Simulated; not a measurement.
**Single-point calculation of Os₂C₃**

The run: single-point calculation of Os₂C₃ (P-3m1, 5 atoms in the cell). Method and program: DFT, PBE, dispersion d3bjatm, plane waves, PAW, no spin polarisation.

The structure was built on a prototype by a generator; it need not be a known phase. Figures and captions count atoms from 1; the log counts them from 0 in places.

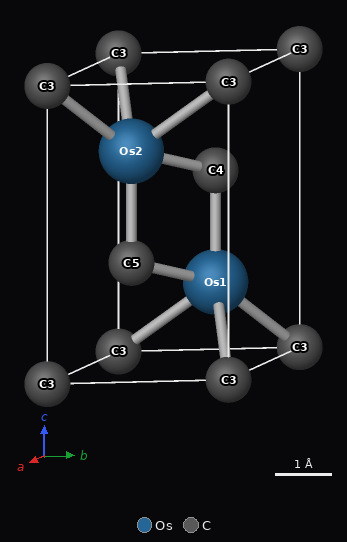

*The structure (ball-and-stick view of the cell of the calculation, seen slightly off an axis; atoms are numbered from 1 in the order of the input).*

Near neighbours in the crystal (not all of them lie inside the picture): Os has 7 C at 2.00 to 2.39 Å; C has 6 Os at 2.39 Å; C has 4 Os at 2.00 to 2.06 Å.

### Input
```yaml
crystal:
  lattice:
    - [3.3121827005, 0.0, 0.0]
    - [-1.6560913503, 2.8684343606, 0.0]
    - [0.0, 0.0, 5.5133696505]
  atoms:
    - { symbol: Os, position: [0.3333333333, 0.6666666667, 0.2602519852] }
    - { symbol: Os, position: [0.6666666667, 0.3333333333, 0.7397480148] }
    - { symbol: C, position: [0.0, 0.0, 0.0] }
    - { symbol: C, position: [0.3333333333, 0.6666666667, 0.6345032667] }
    - { symbol: C, position: [0.6666666667, 0.3333333333, 0.3654967333] }
basis:
  ecutwfc: 420
kpoints:
  mp_grid: { grid: [12, 12, 8] }
hamiltonian:
  xc: pbe
  dispersion: d3bjatm
scf:
  occupations: { method: gaussian, width: 0.1 }
output:
  forces: true
  eigenvalues: true
  stress: true
```

Run as:
```bash
dft run input.yaml --threads 1 --pin off --max-ram 2560MiB --backend cpu --events-out ev --progress --plain --runs-dir out
```

### What the program printed
```
Engine: dft, x86_64-unknown-linux-gnu
Pseudopotentials: kind: paw
Pseudopotential: Os, paw, valence charge 16, recommended cutoff 420 eV (normal), Os.paw
Pseudopotential: C, paw, valence charge 4, recommended cutoff 420 eV (normal), C.paw
Functional definition: PBE
  parameter kappa = 0.804
  parameter beta = 0.06672455060314922
  exchange = pbe_x(kappa = kappa, mu = beta*pi^2/3)
  correlation = pbe_c(beta = beta)
Crystal: 5 atoms, lattice volume = 52.381 Å³
Basis set: ecut = 420 eV, 1051 PW (Γ), exchange–correlation on 48×48×80 points (8 copies of the dense FFT grid, shifted against one another)
Bands: 27, of which v1, the nominal top of the filled ones, is band 22 counted from 1 (21 counted from 0)
Symmetry: 12 space group operations
Space group: P-3m1 (ITA 164), of the structure as read, at distance tolerance 3.7e-5 Å
k-points: 131 of 1152
Non-local potential: Os, projectors of the file, l = 0: 3, l = 1: 2, l = 2: 2, l = 3: 1
Non-local potential: C, projectors of the file, l = 0: 2, l = 1: 2, l = 2: 1
PAW form: soft (Blöchl's): semilocal exchange-correlation on the pseudo side does not see the compensation charge
PAW one-centre angular grid: Os, 590 points (default); XC on 64 Gauss nodes
PAW one-centre angular grid: C, 110 points (default); XC on 64 Gauss nodes
Initial density: superposition of atomic densities (neutral atoms: chi_scale 0, normalization atom), corrected by the library's trained network
Initial wavefunctions: pseudopotential atomic-orbital guess
Functional: x = pbe(κ = 0.804, μ = 0.2195149727645171), c = pbe(β = 0.06672455060314922)
SCF iter   1: F=—  HF=-23516.295562 eV  |F-HF|=—  |Δ(HF+E_count)|=         —  Δρ=1.80e-2  dr2=1.35e-1  ethr=1.77e-3  ⟨swp⟩=5.2  Hψ=13579  notcnv=0
preconditioner: auto → Kerker (q_TF=auto, 2.650 Å⁻¹)  [metal: Δε(μ)=0.005 eV  Ē_g=8.004 eV  σ=0.100 eV  W_gap=0.03  n_scr=22 (ndim 8)  ℏωp=27.1 eV  f_vac=0.000  D(μ)=2.61/eV (n_scr^D=22)]
SCF iter   2: F=—  HF=-23516.281828 eV  |F-HF|=—  |Δ(HF+E_count)|=   1.37e-2  Δρ=9.24e-3  dr2=3.47e-2  ethr=3.06e-4  ⟨swp⟩=1.0  Hψ=4585  notcnv=0  defer=1
SCF iter   3: F=—  HF=-23516.276887 eV  |F-HF|=—  |Δ(HF+E_count)|=   4.94e-3  Δρ=1.11e-3  dr2=6.39e-4  ethr=7.90e-5  ⟨swp⟩=2.4  Hψ=4837  notcnv=0  defer=1
SCF iter   4: F=—  HF=-23516.276797 eV  |F-HF|=—  |Δ(HF+E_count)|=   8.98e-5  Δρ=2.53e-4  dr2=3.94e-5  ethr=1.45e-6  ⟨swp⟩=2.1  Hψ=5043  notcnv=0  defer=1
SCF iter   5: F=—  HF=-23516.276813 eV  |F-HF|=—  |Δ(HF+E_count)|=   1.56e-5  Δρ=8.25e-5  dr2=3.51e-6  ethr=8.96e-8  ⟨swp⟩=2.4  Hψ=5109  notcnv=0  defer=3
SCF iter   6: F=—  HF=-23516.276815 eV  |F-HF|=—  |Δ(HF+E_count)|=   1.74e-6  Δρ=2.00e-5  dr2=2.48e-7  ethr=7.97e-9  ⟨swp⟩=2.2  Hψ=4908  notcnv=0  defer=3
SCF iter   7: F=-23516.276815 eV  HF=-23516.276815 eV  |F-HF|=2.15e-9  |Δ(HF+E_count)|=   2.03e-7  Δρ=6.06e-6  dr2=3.69e-8  ethr=2.27e-10  ⟨swp⟩=5.8  Hψ=12527  notcnv=0
SCF 1 converged in 7 iterations: F = -23516.276815 eV  dr2 = 3.69e-8
  greatest PAW one-centre occupation: 1.000 electrons in one spin orbital (limit 2), on the Os atom at site 1 (counted from 0), in its partial waves of l = 0
```

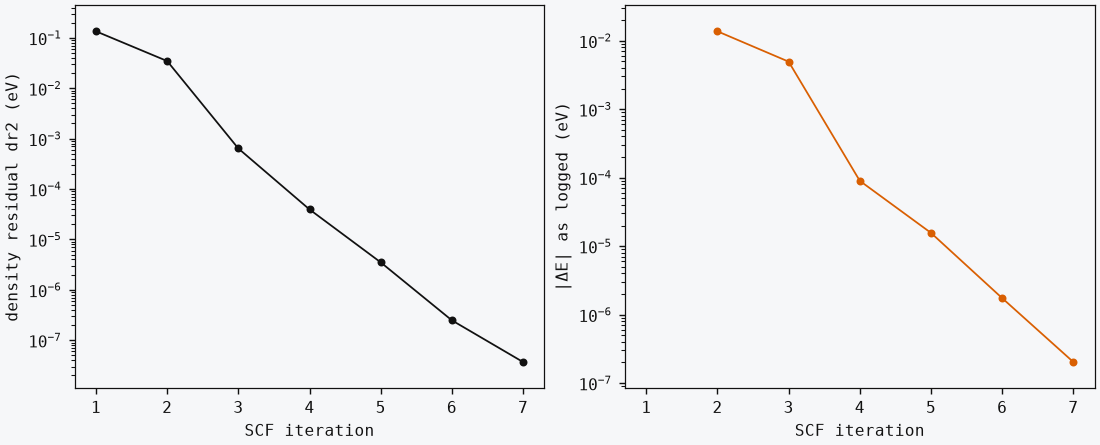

*Convergence of the self-consistent field: density residual dr2 and size of the energy change against the SCF iteration.*

The residual falls at every step.

```
SCF converged after 7 iterations
Free energy (F): -23516.276815 eV
Harris-Foulkes:  -23516.276815 eV  (|F-HF|=2.15e-9)
Internal energy: -23516.264516 eV  (E = F + TS)
E sigma→0 (E₀):  -23516.270666 eV
Entropy (-TS):   -0.012299 eV (-2.460 meV/atom)
Fermi energy:    17.829531 eV
--- Per-component energies (eV) ---
  E_band       = -273.266951
  E_kinetic    = 1384.240302
  E_local      = -2484.252146  (includes V_loc(G=0)·N_el)
  E_nonlocal   = 78.702303
  E_hartree    = 963.984331
  E_xc         = -674.300823
  E_vxc        = -742.494191  (∫ρ·V_xc dr)
  E_paw        = -18320.020384  (= ΣΔE_a)
  E_vpaw       = -437.430678  (= ΣTr[D̂ρ^β])
  E_aug_tail   = -0.000141  (compensation charges beyond the density's cutoff)
  E_ewald      = -4463.141948
  E_disp       = -1.476011  (pairwise vdW)
  E_smearing   = -0.012299  (= −TS)
  E_closure    = -0.000000  (closes the sum)
  Σ components = -23516.276815   (vs F -23516.276815, Δ=0.00e0)
--- Forces (eV/Å), atoms counted from 1 ---
  atom   1  Os    -0.00000000     0.00000000    -0.00089779
  atom   2  Os     0.00000000    -0.00000000     0.00089779
  atom   3  C     -0.00000000     0.00000000     0.00000000
  atom   4  C      0.00000000     0.00000000     0.00078528
  atom   5  C      0.00000000    -0.00000000    -0.00078528
  max |Σ_I F_I| component: 3.70e-17 eV/Å
--- Stress (GPa, compression-positive) ---
       -4.226899      -0.000000      -0.000000
       -0.000000      -4.226899       0.000000
       -0.000000      -0.000000      -4.136747
  P = ⅓ Tr σ = -4.1968 GPa (-41.968 kbar)
--- Band table (eV; the first three rows and the last of 131) ---
  k-point 0: bands = ["-68.7577", "-68.7523", "-28.3623", "-28.2173", "-28.2018", "-28.2018", "-28.1793", "-28.1793", "2.5976", "5.7626", "7.2621", "11.1770", "11.1770", "11.4792", "11.6169", "11.6169", "14.6706", "15.5334", "15.5334", "15.9278", "15.9278", "18.4122", "19.4008", "19.4008", "19.6262", "20.9400", "23.2254"]
  k-point 1: bands = ["-68.7576", "-68.7524", "-28.3579", "-28.2218", "-28.2012", "-28.2012", "-28.1799", "-28.1799", "2.6678", "5.5378", "7.4499", "11.0701", "11.0701", "11.2763", "11.7294", "11.7294", "14.9488", "15.5381", "15.5381", "16.0308", "16.0308", "18.1608", "19.1390", "19.1390", "19.8888", "20.9897", "23.4590"]
  k-point 2: bands = ["-68.7572", "-68.7528", "-28.3460", "-28.2340", "-28.1997", "-28.1997", "-28.1813", "-28.1813", "2.8683", "5.0626", "7.8265", "10.8349", "10.9053", "10.9053", "11.9029", "11.9029", "15.5910", "15.6414", "15.6414", "16.2211", "16.2211", "17.7517", "18.5547", "18.5547", "20.1214", "21.3060", "23.9175"]
  k-point 130: bands = ["-68.7505", "-68.7505", "-28.3197", "-28.3197", "-28.2794", "-28.2609", "-28.2363", "-28.2363", "6.0098", "6.0098", "7.2169", "10.5841", "10.5841", "10.6776", "12.8706", "13.8467", "13.8467", "15.2430", "15.4722", "15.4722", "16.3244", "17.4873", "17.8026", "17.8026", "20.9173", "20.9173", "20.9505"]
```

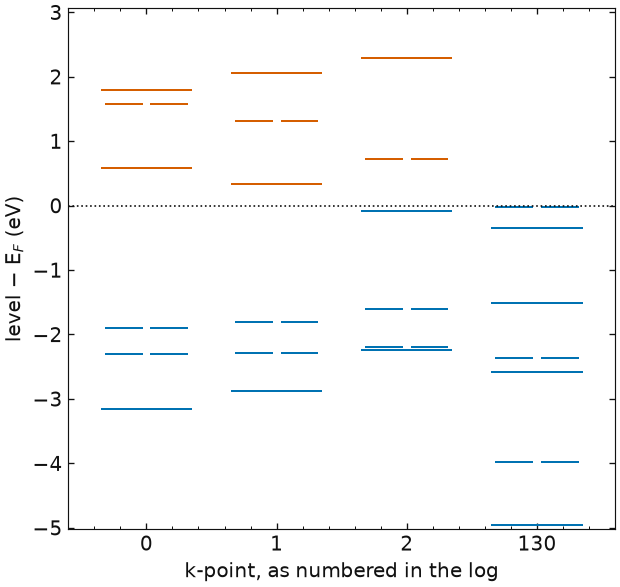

*Kohn–Sham levels near the Fermi level (dotted) at the few k-points that the log prints; levels within 0.02 eV of each other stand side by side.*

The system is metallic on the full mesh.

### Summary

| quantity | value |
| --- | --- |
| outcome | converged |
| space group (tolerance 0.01 Å) | P-3m1 (164) |
| electrons treated | 44 |
| free energy | −23516.2768 eV |
| Fermi energy | 17.830 eV |
| gap on the k-point mesh | none (metallic) |
| pressure | −4.20 GPa |
| largest force (length of the vector) | 0.001 eV/Å |
| hardware | 1 thread of Intel Xeon (Granite Rapids), 192 GiB of memory available, shared host |
| wall time | 4.1 s |
| peak memory | 0.46 GiB |

### Remarks

Settings chosen away from the usual ones: hamiltonian.dispersion set to d3bjatm. Spin–orbit coupling is left out, which matters for Os.
